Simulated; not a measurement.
**BFH6Si2 (SMILES FB[SiH2][SiH3]): density, localisation and related maps**

The calculation's input:

```
crystal:
  periodic: [false, false, false]
  atoms:
    - {symbol: B, position_ang: [-1.160821, -0.294213, 1.164968]}
    - {symbol: F, position_ang: [-2.477032, -0.470129, 1.151999]}
    - {symbol: Si, position_ang: [-0.046876, -0.925885, -0.418456]}
    - {symbol: Si, position_ang: [0.195303, 0.816039, -1.993073]}
    - {symbol: H, position_ang: [-0.702471, 0.274310, 2.118349]}
    - {symbol: H, position_ang: [-0.668476, -2.095585, -1.105825]}
    - {symbol: H, position_ang: [1.319667, -1.323895, 0.030495]}
    - {symbol: H, position_ang: [-1.132470, 1.234358, -2.522623]}
    - {symbol: H, position_ang: [0.837479, 2.004641, -1.365220]}
    - {symbol: H, position_ang: [1.040635, 0.377142, -3.137698]}
basis:
  gaussian: {orbitals: def2-TZVPD}
hamiltonian: {xc: {name: PBE0}}
output: {forces: true, orbitals: {seedname: orbitals}}
```

Run with:

```sh
dft run input.yaml --threads 1 --pin off --max-ram 2610MiB --events-out events.jsonl --progress --plain --runs-dir runs
```

Geometry: B3LYP/6-31G*.

Theory: isolated molecule in a Gaussian basis; Kohn-Sham density functional theory, functional PBE0.

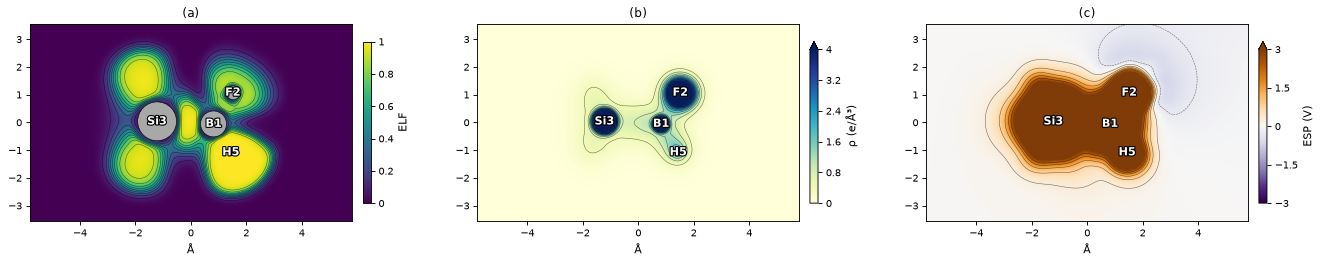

Figure 1. (a) ELF; (b) electron density; (c) molecular electrostatic potential on the plane of atoms F2, B1 and Si3. Grey discs cover the atomic cores in the ELF map.

What does the map show?

Answer.
- Atoms in the plane: B, F, Si and H.
- B–F (1.33 Å): ρ is about 2.2 e/Å³ halfway; the ELF peaks at about 0.85 between the atoms (a polar covalent bond).
- Si–B (2.04 Å): ρ at the midpoint is about 0.79 e/Å³; the ELF peaks at about 1 between the atoms (a covalent bond).
- B–H (1.20 Å): the density is about 1.3 e/Å³ at the midpoint; the ELF climbs to about 1 towards the hydrogen, as it does in any bond to H: an ordinary covalent bond to hydrogen.
- The ELF also peaks beside F2, away from the bonds: lone-pair regions.
- In this plane, outside the dense part of the molecule, the potential is most negative (−0.6 V) near F2.

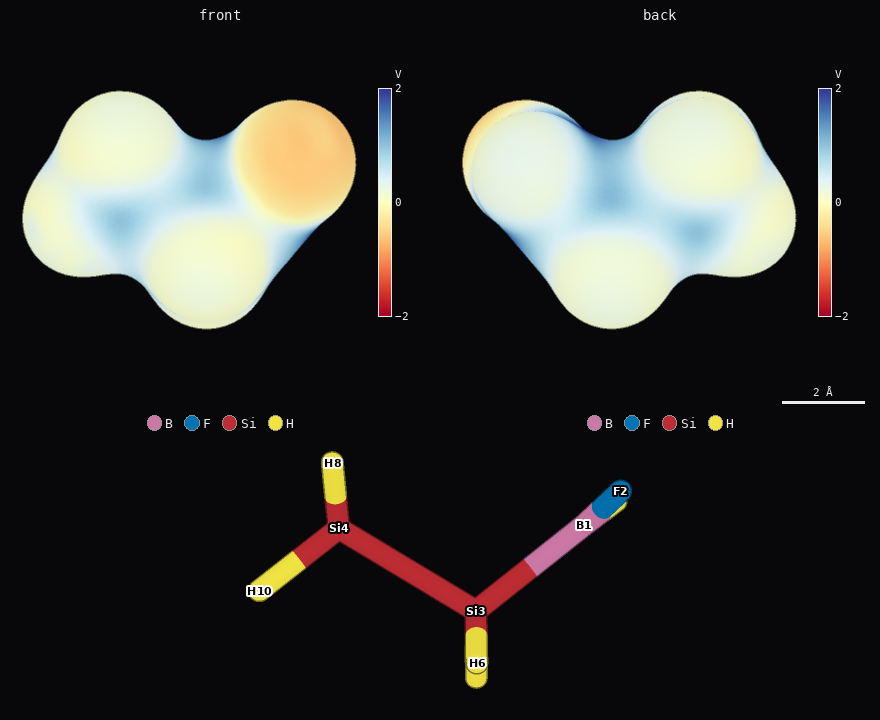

Figure 2. The electrostatic potential painted on the density surface at 0.002 e/bohr³, seen from the front and from behind; the colour scale runs from red (negative) to blue (positive). The bare structure is drawn below in the same view.

Where is the surface potential most negative and most positive?

Answer. The most negative region (about −0.6 V, or −14 kcal/mol for a unit charge) lies over F2, the most positive (about +1.8 V, or +42 kcal/mol for a unit charge) over B1.

What dipole moment does the calculation give?

Answer. Its dipole moment is 0.64 D.

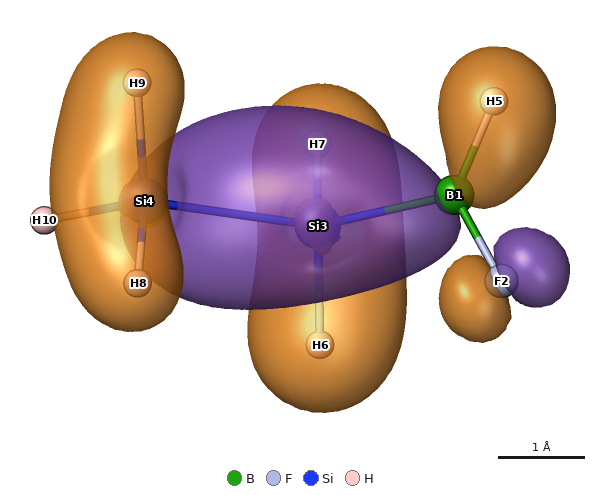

Figure 3. The HOMO−1 at ±0.1 Å⁻³ᐟ² (orange and purple are the two phases), seen from one side.

What is the character of this orbital?

Answer. Its weight (Hirshfeld) is mainly on Si3 (about 35 %), Si4 (about 20 %), B1 (about 10 %), H6 (about 10 %) and H7 (about 5 %). Its energy is −8.73 eV.

The run behind this (10 atoms in its input) took 14 s on one thread of Arm Neoverse V2. The host was shared, and the program was a development build.
